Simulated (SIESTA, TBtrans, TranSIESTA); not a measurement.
# Green-function transport: 9 atomic layers of InP(001), P-terminated, between Au(100) leads (relaxed at zero bias, lead layers held), part 4 of 5

Wanted: T(E) and the current-voltage curve of 9 atomic layers of InP(001), P-terminated, between Au(100) leads (relaxed at zero bias, lead layers held). The current runs along the third cell vector; the first and last atoms are layers of the leads.

SIESTA 5.4.2, TranSIESTA 5.4.2 and TBtrans 5.4.2; PBE, numerical atomic orbitals (SZP), PseudoDojo norm-conserving files converted to PSML; Green functions with half-infinite leads (the session's first sound run).

So far, transmission at the Fermi level: step 5 (transmission at zero bias) 0.0447; step 7 (bias 0.2 V) 0.0389; step 9 (bias 0.4 V) 0.0411.

## Step 10: The open system under bias, case first run, bias 0.6 V

This step: PBE, numerical atomic orbitals (SZP), PseudoDojo norm-conserving files converted to PSML; open system by non-equilibrium Green functions (TranSIESTA 5.4.2).

The bias moves on to 0.6 V from the last converged density.

DEV.fdf reads:

```
SystemLabel DEV
NumberOfAtoms 35
NumberOfSpecies 3
%block ChemicalSpeciesLabel
  1 79 Au
  2 15 P
  3 49 In
%endblock ChemicalSpeciesLabel
LatticeConstant 1.0 Ang
%block LatticeVectors
  4.170000 0.000000 0.000000
  0.000000 4.170000 0.000000
  0.000000 0.000000 39.847819
%endblock LatticeVectors
AtomicCoordinatesFormat Ang
%block AtomicCoordinatesAndAtomicSpecies
  0.000000 0.000000 1.042500 1
  2.085000 2.085000 1.042500 1
  2.085000 0.000000 3.127500 1
  0.000000 2.085000 3.127500 1
  0.000000 0.000000 5.212500 1
  2.085000 2.085000 5.212500 1
  2.085000 0.000000 7.297500 1
  0.000000 2.085000 7.297500 1
  0.000000 -0.000000 9.315571 1
  2.085000 2.085000 9.299763 1
  2.085000 -0.000000 11.235035 1
  0.000000 2.085000 11.558880 1
  -0.000000 -0.000000 12.898629 2
  2.085000 0.000000 14.442735 3
  2.085000 2.085000 15.919687 2
  -0.000000 2.085000 17.402731 3
  -0.000000 -0.000000 18.881493 2
  2.085000 -0.000000 20.360207 3
  2.085000 2.085000 21.843383 2
  0.000000 2.085000 23.320929 3
  -0.000000 0.000000 24.866059 2
  2.085000 0.000000 26.207426 1
  -0.000000 2.085000 26.533407 1
  0.000000 0.000000 28.465724 1
  2.085000 2.085000 28.480376 1
  2.085000 0.000000 30.509265 1
  -0.000000 2.085000 30.506531 1
  0.000000 0.000000 32.550319 1
  2.085000 2.085000 32.550319 1
  2.085000 0.000000 34.635319 1
  0.000000 2.085000 34.635319 1
  0.000000 0.000000 36.720319 1
  2.085000 2.085000 36.720319 1
  2.085000 0.000000 38.805319 1
  0.000000 2.085000 38.805319 1
%endblock AtomicCoordinatesAndAtomicSpecies
XC.Functional GGA
XC.Authors PBE
PAO.BasisSize SZP
PAO.EnergyShift 0.01 Ry
PAO.SplitNorm 0.15
Mesh.Cutoff 300 Ry
ElectronicTemperature 300 K
Spin non-polarized
MaxSCFIterations 120
SCF.MustConverge true
SCF.DM.Tolerance 0.002
SCF.H.Tolerance 0.03 eV
TS.SCF.DM.Tolerance 0.0001
TS.SCF.H.Tolerance 3.675e-04 Ry
SCF.Mixer.Method Pulay
SCF.Mixer.Weight 0.05
SCF.Mixer.History 4
WriteMullikenPop 1
%block kgrid.MonkhorstPack
  6 0 0 0.0
  0 6 0 0.0
  0 0 2 0.0
%endblock kgrid.MonkhorstPack
%block TS.Elecs
  Left
  Right
%endblock TS.Elecs
%block TS.Elec.Left
  HS ELEC.TSHS
  DM-init bulk
  chemical-potential Left
  semi-inf-direction -A3
  electrode-position 1
  bulk true
  Eta 0.0001 eV
  Out-of-core true
  tbt.Out-of-core false
%endblock TS.Elec.Left
%block TS.Elec.Right
  HS ELEC.TSHS
  DM-init bulk
  chemical-potential Right
  semi-inf-direction +A3
  electrode-position end -1
  bulk true
  Eta 0.0001 eV
  Out-of-core true
  tbt.Out-of-core false
%endblock TS.Elec.Right
%block TS.ChemPots
  Left
  Right
%endblock TS.ChemPots
%block TS.ChemPot.Left
  mu V/2
  contour.eq
    begin
      C-Left
      T-Left
    end
%endblock TS.ChemPot.Left
%block TS.Contour.C-Left
  part circle
  from -130.0 eV + V/2 to -10 kT + V/2
  points 40
  method g-legendre
%endblock TS.Contour.C-Left
%block TS.Contour.T-Left
  part tail
  from prev to inf
  points 10
  method g-fermi
%endblock TS.Contour.T-Left
%block TS.ChemPot.Right
  mu -V/2
  contour.eq
    begin
      C-Right
      T-Right
    end
%endblock TS.ChemPot.Right
%block TS.Contour.C-Right
  part circle
  from -130.0 eV - V/2 to -10 kT - V/2
  points 40
  method g-legendre
%endblock TS.Contour.C-Right
%block TS.Contour.T-Right
  part tail
  from prev to inf
  points 10
  method g-fermi
%endblock TS.Contour.T-Right
TS.Elecs.Neglect.Principal true
TS.Contours.Eq.Pole 2.5 eV
%block TS.Contours.nEq
  neq
%endblock TS.Contours.nEq
%block TS.Contour.nEq.neq
  part line
  from -|V|/2 - 5 kT to |V|/2 + 5 kT
  delta 0.02 eV
  method mid-rule
%endblock TS.Contour.nEq.neq
Diag.ParallelOverK true
SaveElectrostaticPotential true
DM.UseSaveDM true
SolutionMethod transiesta
TS.Voltage 0.6 eV
TS.SCF.dQ.Converge false
TS.Contours.nEq.Eta 0.005 eV
```

The run is started by

```sh
OMP_NUM_THREADS=1 mpirun -n 4 siesta DEV.fdf > main.scf0.6.out
```

Log:

```text
[...]
initatomlists: Number of atoms, orbitals, and projectors:     35   439   812
siesta: k-grid: Number of k-points = 46
ts: Voltage                                         =    0.6000 Volts
Attempting to read DM, EDM from TSDE file... Succeeded...
InitMesh: MESH = 48 x 48 x 432 = 995328
[...]
iscf     Eharris(eV)        E_KS(eV)     FreeEng(eV)     dDmax    Ef(eV) dHmax(eV)
[...]
ts-scf:   10  -132467.250803  -132467.250978  -132467.250978  0.000354 -2.296895  0.002938
ts-q:   265.605   150.564     1.441   150.564     1.432  0.421E-01
[...]
ts-scf:   12  -132467.250836  -132467.251014  -132467.251014  0.000150 -2.296895  0.002016
ts-q:   265.605   150.564     1.441   150.564     1.432  0.421E-01
ts-scf:   13  -132467.250805  -132467.250916  -132467.250916  0.000093 -2.296895  0.001753
[...]
SCF Convergence by DM+H criterion
max |DM_out - DM_in|         :     0.0000927373
max |H_out - H_in|      (eV) :     0.0017527671
     Q(TS) - Q(dev)          :     0.0420560813
SCF cycle converged after 13 iterations
Total charge                  [Q]  :    571.04206
Excess charge                [dQ]  :  4.20561E-02
siesta:         Total = -112977.349726
siesta:         Fermi =      -2.296895
Job completed
```

Run time: 7.9 min. Hardware: 4 MPI ranks of Intel Xeon Platinum 8259CL at 2.50GHz (Skylake/Cascade Lake), shared host; peak memory 1.2 GiB.

Electrostatic, planar mean. Table of potential energy less that at 0 V, bias 0.6 V by z:

```csv
z (Å),"potential energy less that at 0 V, bias 0.6 V (eV)"
0,0.300
2,0.300
4,0.300
6,0.300
8,0.298
10,0.298
12,0.290
14,0.248
16,0.164
18,0.0434
20,-0.0497
22,-0.161
24,-0.249
26,-0.289
28,-0.298
30,-0.298
32,-0.298
34,-0.301
36,-0.301
38,-0.301
```

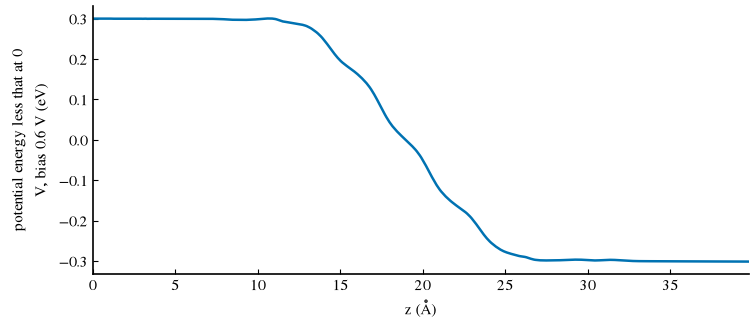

Potential energy less that at 0 V, bias 0.6 V against z.

The open region is not held to a fixed charge; it ends 0.042 electron over neutrality, which can shift levels. Between means over 1.5 Å inside either lead (below z = 11.6 and above 28.5 Å) the potential energy changes by 99.2 % of the bias.

## Step 11: Transmission and current under bias, case first run, bias 0.6 V

This step: PBE, numerical atomic orbitals (SZP), PseudoDojo norm-conserving files converted to PSML; open system by non-equilibrium Green functions (TBtrans 5.4.2).

TBT.fdf reads:

```
TS.Voltage 0.6 eV
%block TBT.k
  12 0 0 0.0
  0 12 0 0.0
  0 0 1 0.0
%endblock TBT.k
%block TBT.Contour.line
  from -1.02 eV to 1.02 eV
  delta 0.04 eV
  method mid-rule
%endblock TBT.Contour.line
TBT.T.Bulk true
TBT.DOS.Gf true
TBT.T.Eig 0
TBT.Elecs.Eta 0.0001 eV
%include DEV.fdf
```

The run is started by

```sh
OMP_NUM_THREADS=1 mpirun -n 4 tbtrans TBT.fdf > main.tbt0.6.out
```

Log:

```text
[set-up: chosen lines alone; mixer, timer, moment and ruler lines and repeats of a warning are left out throughout]
                           *  WELCOME TO TBtrans  *
reinit: Reading from file TBT.fdf
reinit: System Label: DEV
tbt: Number of transport k-points = 74
tbt: Electronic temperature (reference)             =  300.0000 K
tbt: Voltage                                        =    0.6000 Volts
tbt:           >> Electrodes <<
tbt: >> Left
tbt:   Chemical shift                               =    0.300000 eV
tbt:   Electronic temperature                       =  300.000000 K
[...]
tbt:   Electronic temperature                       =  300.000000 K
tbt:   Electrode self-energy imaginary Eta          =  0.1000E-03 eV
ts:              >> TBtrans contour <<
 Left principal cell is perfect!
 Right principal cell is perfect!
Region (19): [A]-device
  [ 9 -- 27 ]
  [ 1 -- 8 ]
  [ 9 -- 14 ]
  [ 28 -- 35 ]
  [ 21 -- 27 ]
Region (4): [TRI] device region
tbt: [memory] sum of electrode and sparse: 6.458 MB
tbt: Estimated file size of DEV.TBT.nc: 6.372 MB
[...]
Currents (ensure entire Fermi function window):
Left -> Right, V [V] / I [A]: 0.600000     V / 0.110450E-05 A
Left -> Right, V [V] / P [W]: 0.600000     V / -.335146E-06 W
```

The job ended after 3.6 min (4 MPI ranks; peak memory 0.21 GiB).

One spin; bias 0.6 V. The transmission by energy, zero at the mean Fermi level:

```csv
energy (eV),transmission
-1.000,0.0600
-0.880,0.0717
-0.800,0.0718
-0.760,0.0794
-0.600,0.0455
-0.400,0.0335
-0.200,0.0591
0.000,0.0435
0.200,0.0452
0.400,0.0632
0.600,0.0906
0.800,0.109
1.000,0.146
```

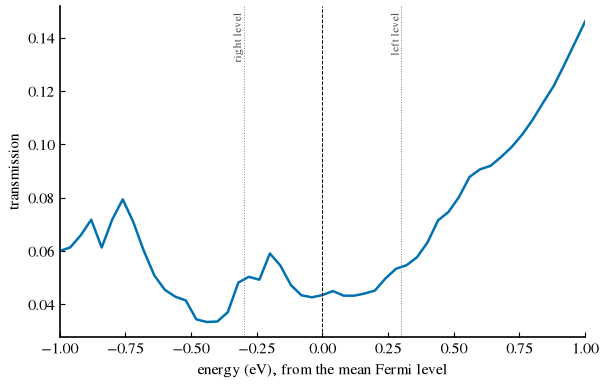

Transmission, plotted against energy.

The current is 2.21 μA for both spins, so I/V is 0.0475 G0. TBtrans prints one spin, half of that. By hand: Landauer's sum over the window from -0.3 to 0.3 eV: T at five even points is 0.0492, 0.0527, 0.0435, 0.0438, 0.0540, Simpson's rule gives a mean of 0.0480, and I ≈ 77.48 µS × 0.0480 × 0.6 V = 2.23 μA, with sharp Fermi edges.

## Step 12: Transmission and current under bias, case first run, bias 0.8 V

The self-consistent run for this step, of the same form as before, is left out; it ended after 9 cycles with 0.042 electron out of balance.

Changes to TBT.fdf since step 11:

```diff
@@ -1,2 +1,2 @@
-TS.Voltage 0.6 eV
+TS.Voltage 0.8 eV
 %block TBT.k
```

The run is started by

```sh
OMP_NUM_THREADS=1 mpirun -n 4 tbtrans TBT.fdf > main.tbt0.8.out
```

Log:

```text
[set-up: chosen lines alone; mixer, timer, moment and ruler lines and repeats of a warning are left out throughout]
                           *  WELCOME TO TBtrans  *
reinit: Reading from file TBT.fdf
reinit: System Label: DEV
tbt: Number of transport k-points = 74
tbt: Electronic temperature (reference)             =  300.0000 K
tbt: Voltage                                        =    0.8000 Volts
tbt:           >> Electrodes <<
tbt: >> Left
tbt:   Chemical shift                               =    0.400000 eV
tbt:   Electronic temperature                       =  300.000000 K
[...]
tbt:   Electronic temperature                       =  300.000000 K
tbt:   Electrode self-energy imaginary Eta          =  0.1000E-03 eV
ts:              >> TBtrans contour <<
 Left principal cell is perfect!
 Right principal cell is perfect!
Region (19): [A]-device
  [ 9 -- 27 ]
  [ 1 -- 8 ]
  [ 9 -- 14 ]
  [ 28 -- 35 ]
  [ 21 -- 27 ]
Region (4): [TRI] device region
tbt: [memory] sum of electrode and sparse: 6.458 MB
tbt: Estimated file size of DEV.TBT.nc: 6.372 MB
[...]
Currents (ensure entire Fermi function window):
Left -> Right, V [V] / I [A]: 0.800000     V / 0.149839E-05 A
Left -> Right, V [V] / P [W]: 0.800000     V / -.558628E-06 W
```

Wall time 3.5 min (4 MPI ranks); peak memory 0.21 GiB.

One spin; bias 0.8 V. Transmission against energy, zero at the mean Fermi level:

```csv
energy (eV),transmission
-1.000,0.0568
-0.920,0.0572
-0.800,0.0731
-0.720,0.0826
-0.600,0.0609
-0.520,0.0385
-0.400,0.0373
-0.320,0.0364
-0.200,0.0488
-0.120,0.0566
-0.080,0.0582
0.000,0.0446
0.120,0.0463
0.200,0.0472
0.320,0.0574
0.400,0.0677
0.480,0.0736
0.600,0.0839
0.720,0.0970
0.800,0.103
0.880,0.118
1.000,0.143
```

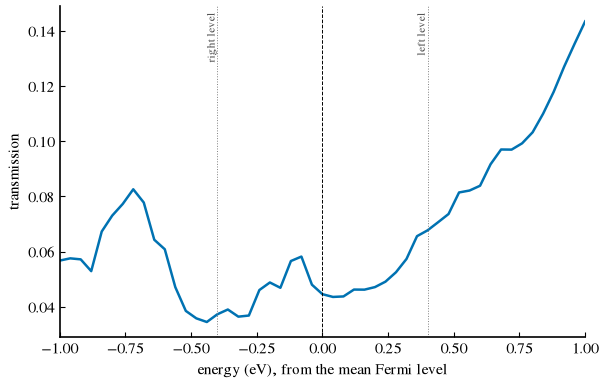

Transmission against energy.

The current is 3.00 μA for both spins, so I/V is 0.0483 G0. TBtrans prints one spin, half of that. By hand: Landauer's sum over the window from -0.4 to 0.4 eV: T at five even points is 0.0373, 0.0488, 0.0446, 0.0472, 0.0677, Simpson's rule gives a mean of 0.0482, and I ≈ 77.48 µS × 0.0482 × 0.8 V = 2.99 μA, with sharp Fermi edges.

## Step 13: The I-V curve, case first run

This step: PBE, numerical atomic orbitals (SZP), PseudoDojo norm-conserving files converted to PSML; open system by non-equilibrium Green functions (SIESTA post-processed).

The currents of all voltages are gathered, beside the estimate that a fixed zero-bias T(E) would give.

Table of current through one cell, both spins by bias:

```csv
bias (V),self-consistent (μA),from the zero-bias transmission (μA)
0.000,0,0
0.200,0.641,0.648
0.400,1.35,1.31
0.600,2.21,2.05
0.800,3.00,2.95
```

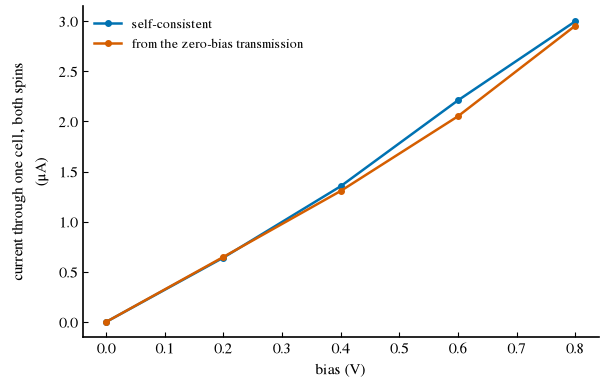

Current through one cell, both spins, plotted against bias.

## Step 14: The open system under bias, case bias reversed, bias -0.2 V

This step: PBE, numerical atomic orbitals (SZP), PseudoDojo norm-conserving files converted to PSML; open system by non-equilibrium Green functions (TranSIESTA 5.4.2).

The bias is reversed, starting again from a zero-bias density: -0.2 V.

Changes to DEV.fdf since step 10:

```diff
@@ -160,3 +160,3 @@
 SolutionMethod transiesta
-TS.Voltage 0.6 eV
+TS.Voltage -0.2 eV
 TS.SCF.dQ.Converge false
```

The run is started by

```sh
OMP_NUM_THREADS=1 mpirun -n 4 siesta DEV.fdf > reverse.scf-0.2.out
```

Log:

```text
[...]
initatomlists: Number of atoms, orbitals, and projectors:     35   439   812
siesta: k-grid: Number of k-points = 46
ts: Voltage                                         =   -0.2000 Volts
Attempting to read DM, EDM from TSDE file... Succeeded...
InitMesh: MESH = 48 x 48 x 432 = 995328
[...]
iscf     Eharris(eV)        E_KS(eV)     FreeEng(eV)     dDmax    Ef(eV) dHmax(eV)
[...]
ts-scf:    8  -132467.265723  -132467.268091  -132467.268091  0.000155 -2.296895  0.009372
ts-q:   265.605   150.564     1.441   150.564     1.432  0.418E-01
[...]
ts-scf:   10  -132467.268646  -132467.267585  -132467.267585  0.000029 -2.296895  0.007207
ts-q:   265.605   150.564     1.441   150.564     1.432  0.419E-01
ts-scf:   11  -132467.266849  -132467.267223  -132467.267223  0.000033 -2.296895  0.004108
[...]
SCF Convergence by DM+H criterion
max |DM_out - DM_in|         :     0.0000325688
max |H_out - H_in|      (eV) :     0.0041076954
     Q(TS) - Q(dev)          :     0.0418703313
SCF cycle converged after 11 iterations
Total charge                  [Q]  :    571.04187
Excess charge                [dQ]  :  4.18703E-02
siesta:         Total = -112977.366033
siesta:         Fermi =      -2.296895
Job completed
```

It took 5.8 min on 4 MPI ranks; peak memory 1.2 GiB.

Electrostatic, planar mean. Table of potential energy less that at 0 V, bias -0.2 V by z:

```csv
z (Å),"potential energy less that at 0 V, bias -0.2 V (eV)"
0,-0.100
5,-0.101
10,-0.0979
15,-0.0626
20,0.0167
25,0.0957
30,0.0996
35,0.101
```

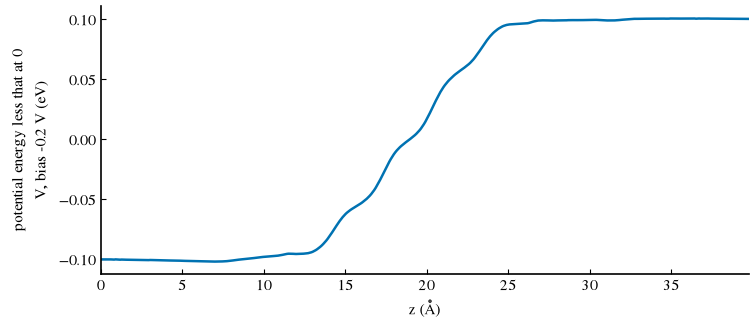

Potential energy less that at 0 V, bias -0.2 V, plotted against z.

The open region is not held to a fixed charge; it ends 0.042 electron over neutrality, which can shift levels. Between means over 1.5 Å inside either lead (below z = 11.6 and above 28.5 Å) the potential energy changes by 98.1 % of the bias.

## Step 15: Transmission and current under bias, case bias reversed, bias -0.2 V

This step: PBE, numerical atomic orbitals (SZP), PseudoDojo norm-conserving files converted to PSML; open system by non-equilibrium Green functions (TBtrans 5.4.2).

Changes to TBT.fdf since step 12:

```diff
@@ -1,2 +1,2 @@
-TS.Voltage 0.8 eV
+TS.Voltage -0.2 eV
 %block TBT.k
```

The run is started by

```sh
OMP_NUM_THREADS=1 mpirun -n 4 tbtrans TBT.fdf > reverse.tbt-0.2.out
```

Log:

```text
[set-up: chosen lines alone; mixer, timer, moment and ruler lines and repeats of a warning are left out throughout]
                           *  WELCOME TO TBtrans  *
reinit: Reading from file TBT.fdf
reinit: System Label: DEV
tbt: Number of transport k-points = 74
tbt: Electronic temperature (reference)             =  300.0000 K
tbt: Voltage                                        =   -0.2000 Volts
tbt:           >> Electrodes <<
tbt: >> Left
tbt:   Chemical shift                               =   -0.100000 eV
tbt:   Electronic temperature                       =  300.000000 K
[...]
tbt:   Electronic temperature                       =  300.000000 K
tbt:   Electrode self-energy imaginary Eta          =  0.1000E-03 eV
ts:              >> TBtrans contour <<
 Left principal cell is perfect!
 Right principal cell is perfect!
Region (19): [A]-device
  [ 9 -- 27 ]
  [ 1 -- 8 ]
  [ 9 -- 14 ]
  [ 28 -- 35 ]
  [ 21 -- 27 ]
Region (4): [TRI] device region
tbt: [memory] sum of electrode and sparse: 6.458 MB
tbt: Estimated file size of DEV.TBT.nc: 6.372 MB
[...]
Currents (ensure entire Fermi function window):
Left -> Right, V [V] / I [A]: -.200000     V / -.325205E-06 A
Left -> Right, V [V] / P [W]: -.200000     V / -.332159E-07 W
```

Wall time 3.4 min (4 MPI ranks); peak memory 0.21 GiB.

One spin; bias -0.2 V. The transmission by energy, zero at the mean Fermi level:

```csv
energy (eV),transmission
-1.000,0.0817
-0.960,0.101
-0.880,0.0512
-0.760,0.0363
-0.640,0.0455
-0.520,0.0525
-0.400,0.0612
-0.360,0.0662
-0.280,0.0500
-0.160,0.0401
-0.040,0.0401
0.000,0.0395
0.040,0.0418
0.160,0.0463
0.280,0.0512
0.400,0.0609
0.520,0.0735
0.640,0.0958
0.760,0.115
0.880,0.129
1.000,0.146
```

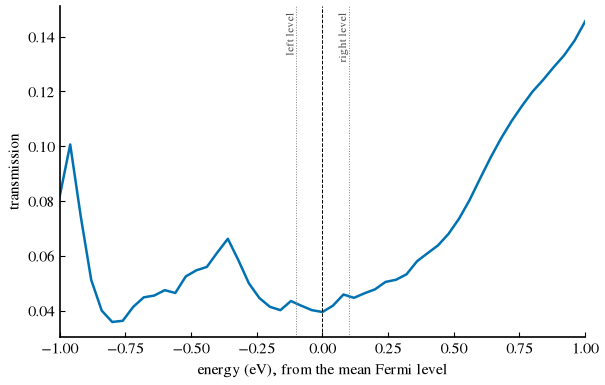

Transmission, plotted against energy.

The current is -0.650 μA for both spins, so I/V is 0.0420 G0. TBtrans prints one spin, half of that. By hand: Landauer's sum over the window from -0.1 to 0.1 eV: T at five even points is 0.0426, 0.0405, 0.0395, 0.0428, 0.0453, Simpson's rule gives a mean of 0.0417, and I ≈ 77.48 µS × 0.0417 × -0.2 V = -0.646 μA, with sharp Fermi edges.

## Step 16: Transmission and current under bias, case bias reversed, bias -0.4 V

The self-consistent run for this step, of the same form as before, is left out; it ended after 11 cycles with 0.042 electron out of balance.

Changes to TBT.fdf since step 15:

```diff
@@ -1,2 +1,2 @@
-TS.Voltage -0.2 eV
+TS.Voltage -0.4 eV
 %block TBT.k
```

The run is started by

```sh
OMP_NUM_THREADS=1 mpirun -n 4 tbtrans TBT.fdf > reverse.tbt-0.4.out
```

Log:

```text
[set-up: chosen lines alone; mixer, timer, moment and ruler lines and repeats of a warning are left out throughout]
                           *  WELCOME TO TBtrans  *
reinit: Reading from file TBT.fdf
reinit: System Label: DEV
tbt: Number of transport k-points = 74
tbt: Electronic temperature (reference)             =  300.0000 K
tbt: Voltage                                        =   -0.4000 Volts
tbt:           >> Electrodes <<
tbt: >> Left
tbt:   Chemical shift                               =   -0.200000 eV
tbt:   Electronic temperature                       =  300.000000 K
[...]
tbt:   Electronic temperature                       =  300.000000 K
tbt:   Electrode self-energy imaginary Eta          =  0.1000E-03 eV
ts:              >> TBtrans contour <<
 Left principal cell is perfect!
 Right principal cell is perfect!
Region (19): [A]-device
  [ 9 -- 27 ]
  [ 1 -- 8 ]
  [ 9 -- 14 ]
  [ 28 -- 35 ]
  [ 21 -- 27 ]
Region (4): [TRI] device region
tbt: [memory] sum of electrode and sparse: 6.458 MB
tbt: Estimated file size of DEV.TBT.nc: 6.372 MB
[...]
Currents (ensure entire Fermi function window):
Left -> Right, V [V] / I [A]: -.400000     V / -.692772E-06 A
Left -> Right, V [V] / P [W]: -.400000     V / -.138499E-06 W
```

Wall time 3.2 min (4 MPI ranks); peak memory 0.21 GiB.

One spin; bias -0.4 V. Transmission against energy, zero at the mean Fermi level:

```csv
energy (eV),transmission
-1.000,0.0650
-0.880,0.0783
-0.800,0.0564
-0.600,0.0431
-0.400,0.0487
-0.280,0.0618
-0.200,0.0513
0.000,0.0422
0.200,0.0484
0.400,0.0602
0.600,0.0891
0.800,0.113
1.000,0.145
```

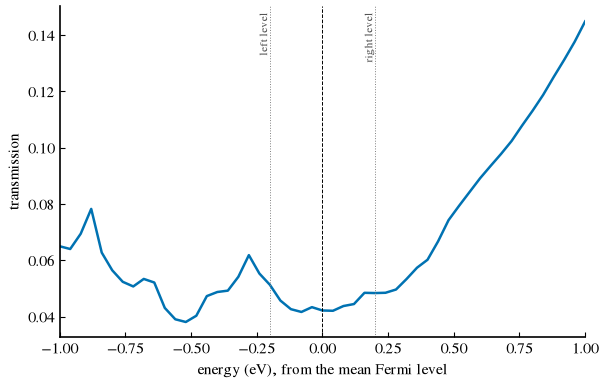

Transmission against energy.

The current is -1.39 μA for both spins, so I/V is 0.0447 G0. TBtrans prints one spin, half of that.

(Part 4 of 5 ends here.)

[Logs are printed without paths, hosts, clocks, repeated set-up lines and the standing remarks that a program may print on its own settings, such as how far it seeks lower states.]

[Hosts, paths, dates, database ids (printed as entryN), source tags and the programs' standing remarks are cut or masked in the printed files.]

[The hand estimate by Mott's formula is printed only where it lies within 25 % of the full integral.]
